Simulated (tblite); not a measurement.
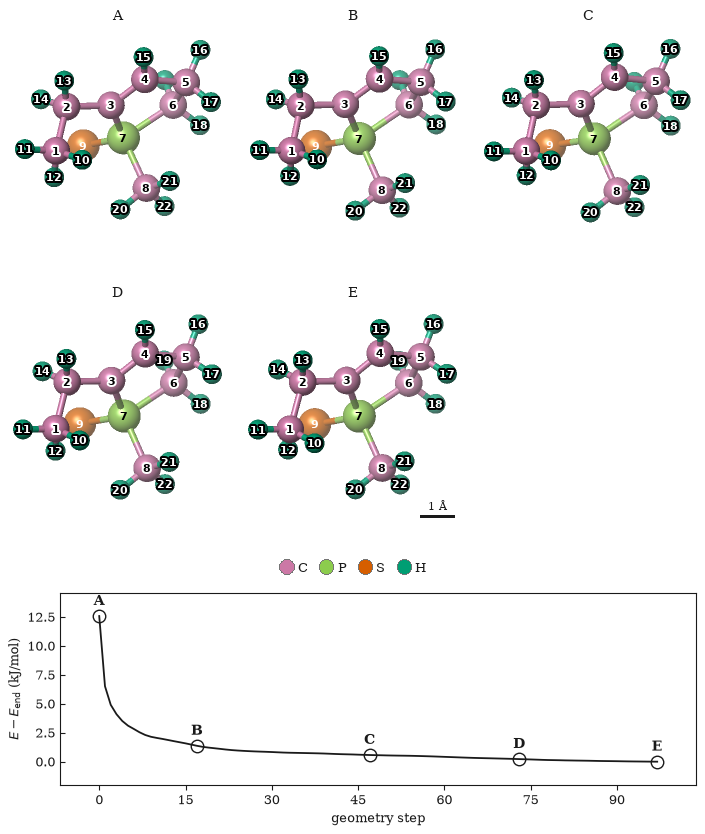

Frames of a relaxation of C7H13PS, marked on the history of the run. A ball-and-stick model, seen at a tilt.

Level of theory: GFN2-xTB geometry optimisation, gas phase in tblite 0.8.0. 

### Describe the path.

H12 moves most after the best rigid fit: 0.34 Å. By element the largest moves are H 0.34 Å, S 0.24 Å, C 0.16 Å, P 0.10 Å. Some distances before and after: C3–P7 1.777 → 1.830 Å, P7–C8 1.806 → 1.842 Å, C1–H10 1.105 → 1.089 Å, C6–P7 1.838 → 1.852 Å. Among the angles between lasting bonds that change: C3–P7–S9 123.7° → 118.9°, C1–C2–H13 107.3° → 110.7°, C3–P7–C8 103.6° → 106.9°. After 97 geometry steps the energy has fallen by 12.6 kJ/mol. From step 0 to 17: S9 moves most (0.12 Å), energy −11.2 kJ/mol. From step 17 to 47: H15 moves most (0.11 Å), energy −0.80 kJ/mol. From step 47 to 73: H atoms move most (0.14 Å), energy −0.35 kJ/mol. From step 73 to 97: H10 moves most (0.13 Å), energy −0.22 kJ/mol.

The GFN2-xTB geometry optimisation behind this (22 atoms in its input) took 1.6 s of wall time on one thread of Arm Neoverse N1, with a peak memory of 0.18 GiB. The host was shared, so the time is rough.
